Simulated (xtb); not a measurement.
# AlSiH4F (SMILES [F][AlH][SiH3]) at 3 levels

Aim: a comparison of 3 runs (GFN-FF, GFN2-xTB, GFN0-xTB) of AlSiH4F. 

The results are computed with xtb 6.7.1.

2 further runs of the same task are left out: 2 set aside as unsound or not needed.

## 1. Starting point

AlSiH4F has 7 atoms, charge 0, and is taken as a singlet. SMILES: `[F][AlH][SiH3]`. Geometry: optimised at GFN2-xTB.

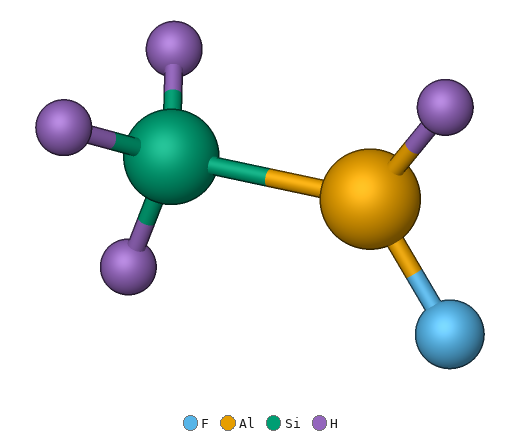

The structure, seen from a chosen angle (fluorine blue, aluminium amber, silicon teal, hydrogen purple).

## 2. Energy and forces at GFN-FF (run 1)

detailed.inp reads:

```
$chrg 0
$spin 0
$end
```

struc.tmol reads:

```
$coord
     -2.502488717797     -4.312298324612      0.771820841081  f
     -0.274785075782     -2.197165667841      1.349963651649  al
      0.304510467722      1.666681750136     -1.003954798230  si
      1.322638211887     -3.134035188647      3.624891549518  h
     -1.579962218277      1.926443503227     -3.055876116132  h
      0.062436551158      4.009053973394      0.497073559822  h
      2.783302019916      1.912629605256     -2.270298068864  h
$end
```

Run with:

```bash
$ xtb struc.tmol --gfnff -I detailed.inp --grad --parallel 1 > xtb.out 2> xtb.err
```

Standard output:

```text
* xtb version 6.7.1
[...]
         ::                     SUMMARY                     ::
         :::::::::::::::::::::::::::::::::::::::::::::::::::::
         :: total energy              -0.542416716882 Eh    ::
         :: gradient norm              0.036886325782 Eh/a0 ::
         ::.................................................::
         :: bond energy               -0.537912048587 Eh    ::
         :: angle energy               0.007203636127 Eh    ::
         :: torsion energy             0.000016419667 Eh    ::
         :: repulsion energy           0.022834414579 Eh    ::
         :: electrostat energy        -0.032385600760 Eh    ::
         :: dispersion energy         -0.002169608780 Eh    ::
         :: HB energy                  0.000000000000 Eh    ::
         :: XB energy                  0.000000000000 Eh    ::
         :: bonded atm energy         -0.000003929129 Eh    ::
         :: external energy            0.000000000000 Eh    ::
         :: add. restraining           0.000000000000 Eh    ::
         :: total charge              -0.000000000000 e     ::
[...]
molecular dipole:
                 x           y           z       tot (Debye)
 q only:        0.793       1.057      -0.024       3.358
           -------------------------------------------------
          | TOTAL ENERGY               -0.542416716882 Eh   |
          | GRADIENT NORM               0.036886325782 Eh/α |
           -------------------------------------------------
########################################################################
[WARNING] Runtime exception occurred
-1- gfnff_setup: Could not read topology file.
########################################################################
[...]
```

Standard error:

```text
normal termination of xtb
```

Run time: 0.013 s. Hardware: 1 thread of Arm Neoverse V2, shared host.

## 3. Energy and forces at GFN2-xTB (run 2)

geom.xyz reads:

```xyz
7
AlFH4Si
F     -1.324260    -2.281970     0.408430
Al    -0.145410    -1.162690     0.714370
Si     0.161140     0.881970    -0.531270
H      0.699910    -1.658460     1.918210
H     -0.836080     1.019430    -1.617100
H      0.033040     2.121500     0.263040
H      1.472860     1.012120    -1.201390
```

Run with:

```bash
$ xtb geom.xyz --json -u 0 --grad --gfn 2 > geom.out 2> xtb.err
```

Standard output (excerpt; [...] marks lines left out):

```text
* xtb version 6.7.1
[...]
          :  # basis functions                  28          :
[...]
          :  # electrons                        18          :
[...]
          :  Hamiltonian                  GFN2-xTB          :
[...]
          :  net charge                          0          :
          :  unpaired electrons                  0          :
[...]
   *** convergence criteria satisfied after 12 iterations ***
[...]
         ::                     SUMMARY                     ::
         :::::::::::::::::::::::::::::::::::::::::::::::::::::
         :: total energy              -9.648738700736 Eh    ::
         :: gradient norm              0.000815328525 Eh/a0 ::
         :: HOMO-LUMO gap              3.789953414001 eV    ::
         ::.................................................::
         :: SCC energy                -9.699620940166 Eh    ::
         :: -> isotropic ES            0.041527945726 Eh    ::
         :: -> anisotropic ES          0.003934161827 Eh    ::
         :: -> anisotropic XC         -0.003364760625 Eh    ::
         :: -> dispersion             -0.003077207687 Eh    ::
         :: repulsion energy           0.050882239430 Eh    ::
         :: add. restraining           0.000000000000 Eh    ::
         :: total charge              -0.000000000000 e     ::
         :::::::::::::::::::::::::::::::::::::::::::::::::::::
[...]
         9        2.0000           -0.3708211             -10.0906 (HOMO)
        10                         -0.2315429              -6.3006 (LUMO)
[...]
molecular dipole:
                 x           y           z       tot (Debye)
 q only:        0.285       0.694      -0.245
   full:        0.281       0.581      -0.163       1.692
molecular quadrupole (traceless):
[...]
          | TOTAL ENERGY               -9.648738700736 Eh   |
          | GRADIENT NORM               0.000815328525 Eh/α |
          | HOMO-LUMO GAP               3.789953414001 eV   |
           -------------------------------------------------
[...]
```

Standard error:

```text
normal termination of xtb
```

Run time: 0.021 s. Hardware: 1 thread of Arm Neoverse V2, shared host.

## 4. Energy and gradient at GFN0-xTB (run 3)

.CHRG reads:

```
0
```

.UHF reads:

```
0
```

coord reads:

```
$coord
     -2.502488717797     -4.312298324612      0.771820841081  f
     -0.274785075782     -2.197165667841      1.349963651649  al
      0.304510467722      1.666681750136     -1.003954798230  si
      1.322638211887     -3.134035188647      3.624891549518  h
     -1.579962218277      1.926443503227     -3.055876116132  h
      0.062436551158      4.009053973394      0.497073559822  h
      2.783302019916      1.912629605256     -2.270298068864  h
$end
```

Run with:

```bash
$ xtb coord --grad --gfn0 > out.txt
```

Standard output (excerpt; [...] marks lines left out):

```text
* xtb version 6.7.1
[...]
          :  # basis functions                  32          :
[...]
          :  # electrons                        18          :
[...]
 Zeroth order Hamiltonian       ...        0 min,  0.000 sec ( 17.594%)
[...]
         ::                     SUMMARY                     ::
         :::::::::::::::::::::::::::::::::::::::::::::::::::::
         :: total energy              -9.317071825785 Eh    ::
         :: gradient norm              0.035087402888 Eh/a0 ::
         :: HOMO-LUMO gap              3.133379168713 eV    ::
         ::.................................................::
         :: H0 energy                 -9.291618217223 Eh    ::
         :: repulsion energy           0.057641383379 Eh    ::
         :: electrostat energy        -0.081990631284 Eh    ::
         :: -> Gsolv                   0.000000000000 Eh    ::
         ::    -> Gsasa                0.000000000000 Eh    ::
         ::    -> Gshift               0.000000000000 Eh    ::
         :: dispersion energy         -0.001104360658 Eh    ::
         :: short-range corr.          0.000000000000 Eh    ::
         :: add. restraining           0.000000000000 Eh    ::
         :: total charge              -0.000000000000 e     ::
         :::::::::::::::::::::::::::::::::::::::::::::::::::::
[...]
         9        2.0000           -0.3869460             -10.5293 (HOMO)
        10                         -0.2717964              -7.3960 (LUMO)
[...]
     #   Z sym  total        # sym  WBO       # sym  WBO       # sym  WBO
 ---------------------------------------------------------------------------
     1   9      0.942 --     2      0.909
     2  13      2.928 --     3      1.012     1      0.909     4      0.855
     3  14      3.606 --     2      1.012     6      0.848     7      0.847
                             5      0.845
     4   1      0.894 --     2      0.855
     5   1      0.903 --     3      0.845
     6   1      0.903 --     3      0.848
     7   1      0.903 --     3      0.847
 ---------------------------------------------------------------------------
[...]
          | TOTAL ENERGY               -9.317071825785 Eh   |
          | GRADIENT NORM               0.035087402888 Eh/α |
          | HOMO-LUMO GAP               3.133379168713 eV   |
           -------------------------------------------------
[...]
```

Standard error:

```text
normal termination of xtb
```

Wall time 0.017 s (1 thread of Arm Neoverse V2, shared host).

## 5. All runs side by side

```tsv
run	level	energy (Eh)	dipole moment (D)	dispersion energy (kJ/mol)	largest force (eV/Å)	wall time
1	GFN-FF	-0.542417	3.36	-5.70	1.163	0.013 s
2	GFN2-xTB	-9.648739	1.69	-8.08	0.025	0.021 s
3	GFN0-xTB	-9.317072	1.22	-2.90	1.325	0.017 s
```

## 6. What came out

| quantity | value |
| --- | --- |
| run 3: total energy | -9.31707 Eh |
| run 3: dipole moment | 1.22 D |
| run 3: HOMO energy | -10.53 eV |
| run 3: LUMO energy | -7.40 eV |
| run 3: HOMO–LUMO gap | 3.13 eV |
| run 3: dispersion energy | -2.90 kJ/mol |
| run 3: largest force on an atom | 1.325 eV/Å |
| run 3: mean polarisability (D4 model) | 64.3 bohr³ |

**Reading.** The dipole moment (its size) runs from 1.22 D (GFN0-xTB) to 3.36 D (GFN-FF). Force-field and semi-empirical energies have zeros of their own, so their totals don't compare. All runs together took 0.051 s, the longest 0.021 s.
